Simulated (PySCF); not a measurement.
# C₃H₉AlS: core binding energies at several levels of theory, part 3 of 4

PySCF 2.14.0. Atoms count from 0.

**7. Core-electron binding energies: SCAN, X2C**

The job: settings as JSON, then the geometry in Å.

```
{"job": {"kind": "xps", "basis": "pcX-1"}, "charge": 0, "multiplicity": 1}
C     -2.449855    -0.142275    -0.109564
C     -1.633722    -0.302221     1.156494
S     -0.046290    -1.188306     0.877603
Al     1.302166     0.451786     0.367299
C      3.147996     0.022168    -0.095667
H     -3.426010     0.318539     0.113558
H     -1.930176     0.501496    -0.836311
H     -2.629245    -1.114800    -0.591193
H     -1.431346     0.673397     1.623521
H     -2.173395    -0.908433     1.899441
H      0.679262     1.915764     0.431564
H      3.726228     0.911638    -0.391207
H      3.188820    -0.700713    -0.927271
H      3.667561    -0.447972     0.756275
```

Level: delta-SCF UKS SCAN, pcX-1 on the ionised atom, pcseg-1 elsewhere, spin-free X2C.

What it wrote:

```text
ground state, core basis on atom 0 (C), 133 functions
  cycle   1  E = -761.60702060  |g| = 5.69e-01
  cycle   2  E = -761.51793700  |g| = 7.72e-01
  cycle   3  E = -761.69956116  |g| = 7.60e-02
  cycle   4  E = -761.70135181  |g| = 3.89e-02
  cycle   5  E = -761.70184693  |g| = 8.88e-03
  cycle   6  E = -761.70187614  |g| = 2.33e-03
  cycle   7  E = -761.70187411  |g| = 8.30e-04
  cycle   8  E = -761.70187552  |g| = 3.35e-04
  E(ground) = -761.75319382 Eh
hole in C 1s of atom 0
  cycle   1  E = -750.46023900  |g| = 1.50e+00
  cycle   2  E = -749.71923227  |g| = 1.82e+00
  cycle   3  E = -750.94778965  |g| = 3.76e-01
  cycle   4  E = -750.98552979  |g| = 2.29e-01
  cycle   5  E = -751.01577543  |g| = 5.31e-02
  cycle   6  E = -751.01712243  |g| = 1.08e-02
  cycle   7  E = -751.01719036  |g| = 4.01e-03
  cycle   8  E = -751.01720536  |g| = 1.88e-03
  cycle   9  E = -751.01720756  |g| = 8.79e-04
  cycle  10  E = -751.01720906  |g| = 2.73e-04
  E(ion) = -751.06818172 Eh   <S^2> = 0.7679   hole on atom = 1.000   binding energy = 290.754 eV
ground state, core basis on atom 1 (C), 133 functions
  cycle   1  E = -761.70168675  |g| = 4.61e-02
  cycle   2  E = -761.70130384  |g| = 5.89e-02
  cycle   3  E = -761.70214541  |g| = 6.10e-03
  cycle   4  E = -761.70215303  |g| = 4.55e-03
  cycle   5  E = -761.70215630  |g| = 5.71e-04
  cycle   6  E = -761.70215684  |g| = 8.65e-05
  E(ground) = -761.75291969 Eh
hole in C 1s of atom 1
  cycle   1  E = -750.42232970  |g| = 1.51e+00
  cycle   2  E = -748.59424514  |g| = 2.26e+00
  cycle   3  E = -750.73692369  |g| = 6.30e-01
  cycle   4  E = -750.92650871  |g| = 3.37e-01
  cycle   5  E = -750.99491195  |g| = 1.02e-01
  cycle   6  E = -750.99971656  |g| = 2.32e-02
  cycle   7  E = -751.00009158  |g| = 6.62e-03
  cycle   8  E = -751.00013412  |g| = 2.53e-03
  cycle   9  E = -751.00014345  |g| = 1.61e-03
  cycle  10  E = -751.00014895  |g| = 6.20e-04
  cycle  11  E = -751.00014779  |g| = 2.69e-04
  E(ion) = -751.05183573 Eh   <S^2> = 0.7774   hole on atom = 1.000   binding energy = 291.191 eV
ground state, core basis on atom 2 (S), 145 functions
  cycle   1  E = -761.84627633  |g| = 2.63e-01
  cycle   2  E = -761.84553425  |g| = 7.03e-02
  cycle   3  E = -761.84411527  |g| = 1.01e-01
  cycle   4  E = -761.84695918  |g| = 4.64e-03
  cycle   5  E = -761.84696197  |g| = 2.26e-03
  cycle   6  E = -761.84696282  |g| = 3.60e-04
  E(ground) = -761.88278825 Eh
hole in S 1s of atom 2
  cycle   1  E = -669.63214864  |g| = 5.08e+00
  cycle   2  E = -669.91092547  |g| = 2.16e+00
  cycle   3  E = -670.28172902  |g| = 1.02e+00
  cycle   4  E = -670.80951419  |g| = 3.13e-01
  cycle   5  E = -670.85643831  |g| = 1.02e-01
  cycle   6  E = -670.86138598  |g| = 3.63e-02
  cycle   7  E = -670.86199138  |g| = 1.04e-02
  cycle   8  E = -670.86204545  |g| = 4.02e-03
  cycle   9  E = -670.86205445  |g| = 1.06e-03
  cycle  10  E = -670.86205486  |g| = 3.42e-04
  E(ion) = -670.89022088 Eh   <S^2> = 0.7514   hole on atom = 1.000   binding energy = 2476.034 eV
hole in S 2p of atom 2
  cycle   1  E = -755.18091931  |g| = 1.52e+00
  cycle   2  E = -755.06391518  |g| = 1.28e+00
  cycle   3  E = -755.58589999  |g| = 2.88e-01
  cycle   4  E = -755.62922666  |g| = 1.01e-01
  cycle   5  E = -755.63408642  |g| = 4.39e-02
  cycle   6  E = -755.63514627  |g| = 1.04e-02
  cycle   7  E = -755.63520677  |g| = 4.47e-03
  cycle   8  E = -755.63521866  |g| = 1.59e-03
  cycle   9  E = -755.63522140  |g| = 8.12e-04
  cycle  10  E = -755.63522253  |g| = 2.97e-04
  E(ion) = -755.67700878 Eh   <S^2> = 0.7553   hole on atom = 1.001   binding energy = 168.868 eV
  2p3/2 = 168.310 eV   2p1/2 = 169.542 eV
ground state, core basis on atom 3 (Al), 145 functions
  cycle   1  E = -761.77743944  |g| = 1.55e-01
  cycle   2  E = -761.77705601  |g| = 5.63e-02
  cycle   3  E = -761.77679503  |g| = 5.56e-02
  cycle   4  E = -761.77783639  |g| = 9.81e-03
  cycle   5  E = -761.77785415  |g| = 1.17e-03
  cycle   6  E = -761.77785482  |g| = 2.36e-04
  E(ground) = -761.79206246 Eh
hole in Al 1s of atom 3
  cycle   1  E = -703.19151082  |g| = 3.97e+00
  cycle   2  E = -702.71537987  |g| = 2.21e+00
  cycle   3  E = -703.32154131  |g| = 1.05e+00
  cycle   4  E = -704.09372040  |g| = 3.93e-01
  cycle   5  E = -704.18266218  |g| = 1.63e-01
  cycle   6  E = -704.19943108  |g| = 6.42e-02
  cycle   7  E = -704.20202075  |g| = 1.69e-02
  cycle   8  E = -704.20217679  |g| = 4.65e-03
  cycle   9  E = -704.20218710  |g| = 2.19e-03
  cycle  10  E = -704.20219015  |g| = 5.26e-04
  cycle  11  E = -704.20219070  |g| = 1.51e-04
  E(ion) = -704.22079562 Eh   <S^2> = 0.7528   hole on atom = 1.000   binding energy = 1566.594 eV
hole in Al 2p of atom 3
  cycle   1  E = -758.52516418  |g| = 1.07e+00
  cycle   2  E = -757.95530724  |g| = 1.23e+00
  cycle   3  E = -758.57798877  |g| = 5.29e-01
  cycle   4  E = -758.80588907  |g| = 9.65e-02
  cycle   5  E = -758.80907897  |g| = 5.81e-02
  cycle   6  E = -758.81102976  |g| = 2.35e-02
  cycle   7  E = -758.81140159  |g| = 5.84e-03
  cycle   8  E = -758.81141872  |g| = 2.02e-03
  cycle   9  E = -758.81142130  |g| = 7.18e-04
  cycle  10  E = -758.81142262  |g| = 2.89e-04
  E(ion) = -758.83250668 Eh   <S^2> = 0.7570   hole on atom = 1.003   binding energy = 80.534 eV
  2p3/2 = 80.085 eV   2p1/2 = 80.642 eV
ground state, core basis on atom 4 (C), 133 functions
  cycle   1  E = -761.70147745  |g| = 3.57e-02
  cycle   2  E = -761.70122307  |g| = 4.46e-02
  cycle   3  E = -761.70177961  |g| = 4.21e-03
  cycle   4  E = -761.70178628  |g| = 1.60e-03
  cycle   5  E = -761.70178552  |g| = 3.35e-04
  E(ground) = -761.75308041 Eh
hole in C 1s of atom 4
  cycle   1  E = -750.48474132  |g| = 1.50e+00
  cycle   2  E = -749.93694410  |g| = 1.69e+00
  cycle   3  E = -750.99577094  |g| = 3.41e-01
  cycle   4  E = -751.00436800  |g| = 2.58e-01
  cycle   5  E = -751.05205943  |g| = 4.99e-02
  cycle   6  E = -751.05371971  |g| = 1.85e-02
  cycle   7  E = -751.05391522  |g| = 5.73e-03
  cycle   8  E = -751.05393662  |g| = 1.65e-03
  cycle   9  E = -751.05393761  |g| = 6.83e-04
  cycle  10  E = -751.05393950  |g| = 2.74e-04
  E(ion) = -751.10397768 Eh   <S^2> = 0.7669   hole on atom = 1.000   binding energy = 289.777 eV
```

Wall time 39 s (1 thread of Arm Neoverse V1, shared host); peak memory 0.54 GiB.

Binding energies by hole, beside the orbital energy of the ground state; the difference holds orbital relaxation and, for a density functional, its self-interaction error:

```tsv
hole	stands for	environment	ΔSCF (eV; 2p as the shell's mean)	−ε (eV)	⟨S²⟩
C1s on C0	C0	methyl carbon	290.75	273.5	0.768
C1s on C1	C1	sp3 CH2 bonded to S	291.19	274.6	0.777
S1s on S2	S2	sulfur bonded to C, Al	2476.03	2414.3	0.751
S2p on S2	S2	sulfur bonded to C, Al	168.72	157.5	0.755
Al1s on Al3	Al3	aluminium bonded to C, S, H	1566.59	1518.1	0.753
Al2p on Al3	Al3	aluminium bonded to C, S, H	80.27	70.7	0.757
C1s on C4	C4	methyl carbon bonded to Al	289.78	272.9	0.767
```

With the spin-orbit splitting: S2 2p3/2 168.31, 2p1/2 169.54 eV; Al3 2p3/2 80.09, 2p1/2 80.64 eV. The table gives each 2p level as the mean over the whole 2p shell (two parts 2p3/2, one part 2p1/2), which differs a little from the single hole in the log.

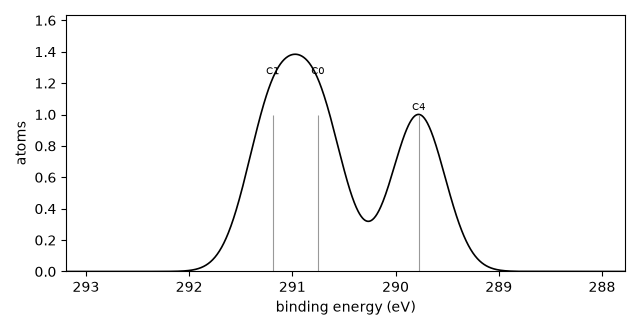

The C1s photoelectron lines, weighted by the number of atoms. Lines are broadened to a width of 0.60 eV (Gaussian).

**8. X-ray photoelectron lines: SCAN, X2C**

Same as in step 7 but for these lines:

```diff
@@ -1,2 +1,2 @@
-{"job": {"kind": "xps", "basis": "pcX-1"}, "charge": 0, "multiplicity": 1}
+{"job": {"kind": "xps", "basis": "def2-TZVP"}, "charge": 0, "multiplicity": 1}
 C     -2.449855    -0.142275    -0.109564
```

Method: delta-SCF UKS SCAN, def2-TZVP on the ionised atom, pcseg-1 elsewhere, spin-free X2C.

What it wrote:

```text
ground state, core basis on atom 0 (C), 140 functions
  cycle   1  E = -761.62261582  |g| = 5.76e-01
  cycle   2  E = -761.52954827  |g| = 7.86e-01
  cycle   3  E = -761.71740680  |g| = 7.88e-02
  cycle   4  E = -761.71936114  |g| = 3.87e-02
  cycle   5  E = -761.71984063  |g| = 8.86e-03
  cycle   6  E = -761.71986415  |g| = 2.36e-03
  cycle   7  E = -761.71986964  |g| = 7.96e-04
  cycle   8  E = -761.71986862  |g| = 3.23e-04
  E(ground) = -761.77162334 Eh
hole in C 1s of atom 0
  cycle   1  E = -750.47703793  |g| = 1.47e+00
  cycle   2  E = -749.73049696  |g| = 1.71e+00
  cycle   3  E = -750.93058018  |g| = 4.17e-01
  cycle   4  E = -750.98841401  |g| = 2.35e-01
  cycle   5  E = -751.02004799  |g| = 5.10e-02
  cycle   6  E = -751.02129659  |g| = 1.27e-02
  cycle   7  E = -751.02139257  |g| = 3.98e-03
  cycle   8  E = -751.02140568  |g| = 2.21e-03
  cycle   9  E = -751.02140961  |g| = 8.62e-04
  cycle  10  E = -751.02140963  |g| = 3.23e-04
  E(ion) = -751.07238997 Eh   <S^2> = 0.7668   hole on atom = 1.000   binding energy = 291.141 eV
ground state, core basis on atom 1 (C), 140 functions
  cycle   1  E = -761.72165971  |g| = 2.19e-02
  cycle   2  E = -761.72161502  |g| = 2.46e-02
  cycle   3  E = -761.72177038  |g| = 2.85e-03
  cycle   4  E = -761.72177317  |g| = 1.57e-03
  cycle   5  E = -761.72177276  |g| = 5.24e-04
  cycle   6  E = -761.72177330  |g| = 5.89e-05
  E(ground) = -761.77311771 Eh
hole in C 1s of atom 1
  cycle   1  E = -750.44033558  |g| = 1.47e+00
  cycle   2  E = -748.59159042  |g| = 2.15e+00
  cycle   3  E = -750.70469006  |g| = 6.71e-01
  cycle   4  E = -750.94013543  |g| = 3.23e-01
  cycle   5  E = -750.99891773  |g| = 1.10e-01
  cycle   6  E = -751.00484284  |g| = 2.47e-02
  cycle   7  E = -751.00528187  |g| = 6.63e-03
  cycle   8  E = -751.00532611  |g| = 2.96e-03
  cycle   9  E = -751.00533776  |g| = 1.74e-03
  cycle  10  E = -751.00534281  |g| = 7.45e-04
  cycle  11  E = -751.00534197  |g| = 2.82e-04
  E(ion) = -751.05715385 Eh   <S^2> = 0.7766   hole on atom = 1.000   binding energy = 291.596 eV
ground state, core basis on atom 2 (S), 142 functions
  cycle   1  E = -761.73693892  |g| = 4.90e-02
  cycle   2  E = -761.73605124  |g| = 6.98e-02
  cycle   3  E = -761.73760533  |g| = 9.21e-03
  cycle   4  E = -761.73761961  |g| = 3.38e-03
  cycle   5  E = -761.73762027  |g| = 6.20e-04
  cycle   6  E = -761.73762062  |g| = 2.69e-04
  E(ground) = -761.77610479 Eh
hole in S 1s of atom 2
  cycle   1  E = -669.50345061  |g| = 3.45e+00
  cycle   2  E = -669.25976900  |g| = 1.95e+00
  cycle   3  E = -669.43851161  |g| = 1.30e+00
  cycle   4  E = -670.58327183  |g| = 1.63e-01
  cycle   5  E = -670.58993147  |g| = 1.21e-01
  cycle   6  E = -670.59933874  |g| = 1.55e-02
  cycle   7  E = -670.59944239  |g| = 7.57e-03
  cycle   8  E = -670.59947591  |g| = 2.54e-03
  cycle   9  E = -670.59947911  |g| = 6.56e-04
  cycle  10  E = -670.59947887  |g| = 2.87e-04
  E(ion) = -670.63184182 Eh   <S^2> = 0.7513   hole on atom = 1.000   binding energy = 2480.162 eV
hole in S 2p of atom 2
  cycle   1  E = -755.06693390  |g| = 1.46e+00
  cycle   2  E = -754.65997527  |g| = 1.36e+00
  cycle   3  E = -755.40132017  |g| = 4.07e-01
  cycle   4  E = -755.50498752  |g| = 1.22e-01
  cycle   5  E = -755.51125766  |g| = 6.16e-02
  cycle   6  E = -755.51351492  |g| = 1.22e-02
  cycle   7  E = -755.51358693  |g| = 6.96e-03
  cycle   8  E = -755.51361738  |g| = 1.98e-03
  cycle   9  E = -755.51361927  |g| = 1.19e-03
  cycle  10  E = -755.51361873  |g| = 5.23e-04
  cycle  11  E = -755.51362099  |g| = 1.18e-04
  E(ion) = -755.55892948 Eh   <S^2> = 0.7554   hole on atom = 1.001   binding energy = 169.178 eV
  2p3/2 = 168.640 eV   2p1/2 = 169.850 eV
ground state, core basis on atom 3 (Al), 142 functions
  cycle   1  E = -761.74525487  |g| = 3.90e-02
  cycle   2  E = -761.74514303  |g| = 3.83e-02
  cycle   3  E = -761.74545892  |g| = 1.29e-02
  cycle   4  E = -761.74550534  |g| = 1.02e-03
  cycle   5  E = -761.74550544  |g| = 6.35e-04
  cycle   6  E = -761.74550510  |g| = 7.44e-05
  E(ground) = -761.76120655 Eh
hole in Al 1s of atom 3
  cycle   1  E = -703.14787040  |g| = 2.90e+00
  cycle   2  E = -702.70230537  |g| = 1.91e+00
  cycle   3  E = -703.41255292  |g| = 8.86e-01
  cycle   4  E = -704.04496652  |g| = 1.99e-01
  cycle   5  E = -704.06541409  |g| = 8.45e-02
  cycle   6  E = -704.06947655  |g| = 3.42e-02
  cycle   7  E = -704.07026371  |g| = 9.05e-03
  cycle   8  E = -704.07030882  |g| = 3.11e-03
  cycle   9  E = -704.07031452  |g| = 1.26e-03
  cycle  10  E = -704.07031461  |g| = 4.41e-04
  E(ion) = -704.09015093 Eh   <S^2> = 0.7525   hole on atom = 1.000   binding energy = 1569.309 eV
hole in Al 2p of atom 3
  cycle   1  E = -758.49432137  |g| = 1.05e+00
  cycle   2  E = -757.96686689  |g| = 1.16e+00
  cycle   3  E = -758.53682397  |g| = 5.37e-01
  cycle   4  E = -758.76960972  |g| = 8.20e-02
  cycle   5  E = -758.77217013  |g| = 5.06e-02
  cycle   6  E = -758.77361937  |g| = 2.18e-02
  cycle   7  E = -758.77395212  |g| = 4.82e-03
  cycle   8  E = -758.77396467  |g| = 1.88e-03
  cycle   9  E = -758.77396650  |g| = 7.12e-04
  cycle  10  E = -758.77396779  |g| = 2.94e-04
  E(ion) = -758.79705813 Eh   <S^2> = 0.7570   hole on atom = 1.004   binding energy = 80.659 eV
  2p3/2 = 80.208 eV   2p1/2 = 80.764 eV
ground state, core basis on atom 4 (C), 140 functions
  cycle   1  E = -761.72072579  |g| = 1.75e-02
  cycle   2  E = -761.72068743  |g| = 1.94e-02
  cycle   3  E = -761.72079353  |g| = 4.09e-03
  cycle   4  E = -761.72079647  |g| = 1.49e-03
  cycle   5  E = -761.72079693  |g| = 3.96e-04
  E(ground) = -761.77237517 Eh
hole in C 1s of atom 4
  cycle   1  E = -750.50189666  |g| = 1.46e+00
  cycle   2  E = -749.99903335  |g| = 1.54e+00
  cycle   3  E = -750.97824842  |g| = 3.82e-01
  cycle   4  E = -751.00785902  |g| = 2.57e-01
  cycle   5  E = -751.05526677  |g| = 4.35e-02
  cycle   6  E = -751.05651592  |g| = 1.90e-02
  cycle   7  E = -751.05672265  |g| = 5.66e-03
  cycle   8  E = -751.05674514  |g| = 1.66e-03
  cycle   9  E = -751.05674645  |g| = 6.83e-04
  cycle  10  E = -751.05674685  |g| = 2.87e-04
  E(ion) = -751.10677498 Eh   <S^2> = 0.7658   hole on atom = 1.000   binding energy = 290.226 eV
```

Run time: 44 s. Hardware: 1 thread of Arm Neoverse V1, shared host; peak memory 0.54 GiB.

The holes in one table. −ε is the ground-state orbital energy:

```tsv
hole	stands for	environment	ΔSCF (eV; 2p as the shell's mean)	−ε (eV)	⟨S²⟩
C1s on C0	C0	methyl carbon	291.14	273.6	0.767
C1s on C1	C1	sp3 CH2 bonded to S	291.60	274.6	0.777
S1s on S2	S2	sulfur bonded to C, Al	2480.16	2415.5	0.751
S2p on S2	S2	sulfur bonded to C, Al	169.04	157.7	0.755
Al1s on Al3	Al3	aluminium bonded to C, S, H	1569.31	1518.8	0.753
Al2p on Al3	Al3	aluminium bonded to C, S, H	80.39	70.7	0.757
C1s on C4	C4	methyl carbon bonded to Al	290.23	272.9	0.766
```

With the spin-orbit splitting: S2 2p3/2 168.64, 2p1/2 169.85 eV; Al3 2p3/2 80.21, 2p1/2 80.76 eV. The table gives each 2p level as the mean over the whole 2p shell (two parts 2p3/2, one part 2p1/2), which differs a little from the single hole in the log.

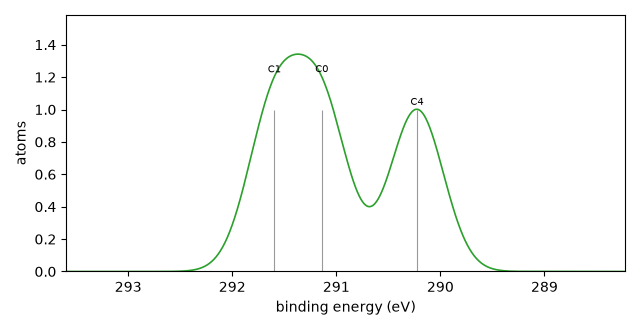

The C1s photoelectron lines, weighted by the number of atoms. Lines are broadened to a width of 0.60 eV (Gaussian).

(Continued in part 4 of 4.)
